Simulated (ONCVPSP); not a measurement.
Pseudopotential generation, with input and output: Hg

- system: mercury (Hg, Z = 80), core [Xe] 4f14, reference valence 5d10 6s2, valence charge 12.
- method: ONCV potential, PBE, scalar-relativistic, made with ONCVPSP 4.0.1

**Outcome**

- outcome: ended with an error
- hardware: 1 CPU thread, shared host

**What went wrong**

The generator stopped with the message “ERROR pspot: first pseudo wave function has node, program will stop”. In words: the optimised pseudo-wave of the first projector has a node, so the radial equation cannot be inverted for a potential. It was at work on the s channel when it stopped.

**Input**
```
# ATOM AND REFERENCE CONFIGURATION
# atsym  z   nc   nv     iexc    psfile
  Hg 80.00   12    2        4      upf
#
#   n    l    f
    1    0    2.00
    2    0    2.00
    2    1    6.00
    3    0    2.00
    3    1    6.00
    3    2   10.00
    4    0    2.00
    4    1    6.00
    4    2   10.00
    4    3   14.00
    5    0    2.00
    5    1    6.00
    5    2   10.00
    6    0    2.00
#
# PSEUDOPOTENTIAL AND OPTIMIZATION
# lmax
    2
#
#   l,   rc,      ep,       ncon, nbas, qcut
    0    2.10    0.00    4    7    3.60
    1    1.60    0.15    4    8    5.90
    2    1.45    0.00    3    7    7.50
#
# LOCAL POTENTIAL
# lloc, lpopt,  rc(5),   dvloc0
    4    5    1.00    6.00
#
# VANDERBILT-KLEINMAN-BYLANDER PROJECTORs
# l, nproj, debl
    0    2    0.60
    1    2    1.30
    2    2    0.50
#
# MODEL CORE CHARGE
# icmod, fcfact, rcfact
    0    0.00    0.00
#
# LOG DERIVATIVE ANALYSIS
# epsh1, epsh2, depsh
   -2.00    5.00    0.02
#
# OUTPUT GRID
# rlmax, drl
    6.00    0.01
#
# TEST CONFIGURATIONS
# ncnf
    4
# nvcnf
#   n    l    f
    2
    5    2   10.00
    6    0    1.00
#
    2
    5    2   10.00
    6    0    0.00
#
    2
    5    2    9.00
    6    0    0.00
#
    3
    5    2   10.00
    6    0    0.00
    6    1    2.00
#
```

Command:
```bash
oncvpsp.x < Hg.dat > Hg.out
```

**Log (extracts)**
```
ONCVPSP  (Optimized Norm-Conservinng Vanderbilt PSeudopotential)
scalar-relativistic version 4.0.1

#   n    l    f        energy (Ha)
    1    0    2.00    -3.0571099E+03
    2    0    2.00    -5.4180786E+02
    2    1    6.00    -4.6712143E+02
    3    0    2.00    -1.2857234E+02
    3    1    6.00    -1.0699901E+02
    3    2   10.00    -8.4329248E+01
    4    0    2.00    -2.8269624E+01
    4    1    6.00    -2.1198520E+01
    4    2   10.00    -1.2816109E+01
    4    3   14.00    -3.5237947E+00
    5    0    2.00    -4.3431259E+00
    5    1    6.00    -2.4444131E+00
    5    2   10.00    -3.6236400E-01
    6    0    2.00    -2.5051602E-01

Reference configufation results
  iterations    27
  all-electron total energy (Ha)   -1.96227115D+04

Begin loop to  construct optimized pseudo wave functions
and semi-local pseudopoentials for all angular momenta

   Wellstate for l =  0  n =  7
     eigenvalue =   0.3495
     asymptotic potential =   0.8495
     half-point radius =  5.8929

Calculating optimized projector #   1

 for l=   0

    Fraction of norm inside rc  0.301399
    Optimizing pswf for qcut=   3.59 a_B^-1,  ecut=   6.45 Ha
    Residual kinetic energy error=  1.67D-04 Ha
 ERROR pspot:  first pseudo wave function has node,          program will stop
 ERROR pspot: try changing psp parameters for this l
```

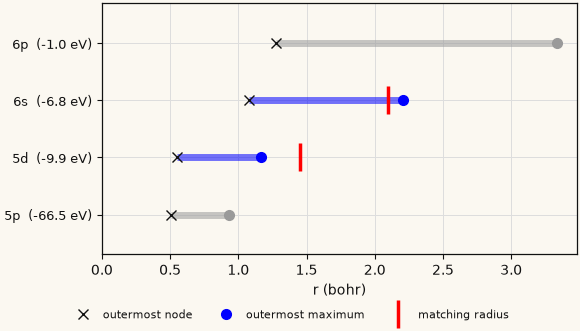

**Figure 1.** Outer shells of the all-electron reference atom: each bar runs from the outermost node (or the nucleus) to the outermost maximum of u(r); the tick is the radius chosen for the pseudo-wave. Shells without a tick have no pseudo-wave of their own. Levels, nodes and maxima are from ld1.x, scalar-relativistic.

- Radii against the shells: 5d: 1.45 bohr, outside the maximum; 6s: 2.10 bohr, between node and maximum.

Run time: the ONCVPSP run behind this lasted 0.42 s of wall time on one thread (processor not recorded).
